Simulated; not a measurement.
## Run report: CsBr, energy and gradient calculation

The run: energy and gradient calculation of CsBr, SMILES [Br][Cs]. Method and program: CCSD/def2-SV(P), RHF, core potentials def2-SV(P).

A bond length was changed on purpose from its optimised value. Figures and captions count atoms from 1; the log counts them from 0 in places.

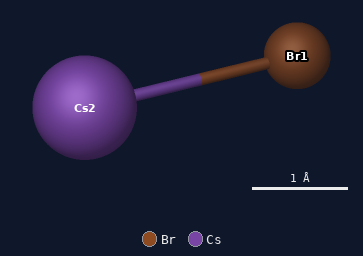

The structure (ball-and-stick view, seen at a tilt; atoms are numbered from 1 in the order of the input). Sticks mark near contacts.

**Input**
```yaml
crystal:
  periodic: [false, false, false]
  atoms:
    - symbol: Br
      position_ang: [0.000000, 0.000000, 0.614451]
    - symbol: Cs
      position_ang: [0.000000, 0.000000, 3.072251]
basis:
  gaussian:
    orbitals: def2-SV_P_.json
correlation:
  method: ccsd
output: {forces: true}
```

Launched with:
```bash
dft run job.yaml --threads 1 --pin off --max-ram 2610MiB --events-out events.jsonl --progress --plain --runs-dir runs
```

**What the program printed**
```
Functional definition: HF
  name "HF"
  exchange = exact_x
  correlation = 0
532 factors; integrals over basis functions are off by at most 3.3e-4 eV
mean field evaluation 1: about -70529.4249 eV, gradient 1.6e1 eV
mean field evaluation 2: about -70529.6538 eV, gradient 1.6e1 eV
mean field evaluation 4: about -70530.5586 eV, gradient 8.9e-1 eV
mean field evaluation 8: about -70530.5663 eV, gradient 4.6e-3 eV
mean field evaluation 16: about -70530.5559 eV, gradient 1.4e0 eV
mean field -70530.56633757 eV, -2591.9505055709 hartree, gradient 3.2e-6 eV, S^2 0.000000; 0 other end points of the search recorded, 0 dependent functions left out
9 core orbitals not correlated: weight in the atoms' cores, before any rotation towards them, 1.000 or more for the frozen orbitals, at most 0.000 for the correlated occupied ones
reference -70530.56633757 eV, -2591.9505055709 hartree; 13, 13 occupied and 34, 34 virtual orbitals, 532 factors
second order -7.55630861 eV of doubles, -0.00000000 eV of singles
cycle   1  -7.51660671 eV  change    4.0e-2 eV  update   5.1e-2
cycle   2  -7.65432190 eV  change   -1.4e-1 eV  update   1.4e-2
cycle   3  -7.66561515 eV  change   -1.1e-2 eV  update   7.9e-3
cycle   4  -7.65964473 eV  change    6.0e-3 eV  update   2.5e-3
cycle   5  -7.65968426 eV  change   -4.0e-5 eV  update   1.3e-3
cycle   6  -7.66011022 eV  change   -4.3e-4 eV  update   4.6e-4
cycle   7  -7.65997648 eV  change    1.3e-4 eV  update   1.7e-4
cycle   8  -7.65996195 eV  change    1.5e-5 eV  update   6.6e-5
cycle   9  -7.65998470 eV  change   -2.3e-5 eV  update   2.3e-5
cycle  10  -7.65998210 eV  change    2.6e-6 eV  update   7.2e-6
cycle  11  -7.65998174 eV  change    3.6e-7 eV  update   2.2e-6
the calculation of the forces begins
Total energy: -70538.22631931 eV, -2592.2320047077 hartree
Atom 0 at     0.000000     0.000000     0.614451 Å, force    -0.000000    -0.000000   -10.355399 eV/Å
Atom 1 at     0.000000     0.000000     3.072251 Å, force    -0.000000    -0.000000    10.355399 eV/Å
Dipole moment:    -0.000000     0.000000     1.505157 e Å
```

**Key numbers**

- outcome: converged
- total energy: −2592.232005 hartree
- SCF energy: −2591.950506 hartree
- MP2 energy: −2592.228195 hartree
- CCSD energy: −2592.232005 hartree
- correlation energy: −0.281499 hartree
- basis functions: 56
- largest force: 10.355 eV/Å
- T1 diagnostic: 0.008
- SCF solution under orbital rotations: stable
- hardware: 1 thread of Arm Neoverse V1, 24 GiB of memory available, shared host
- wall time: 3 s
- peak memory: 0.13 GiB
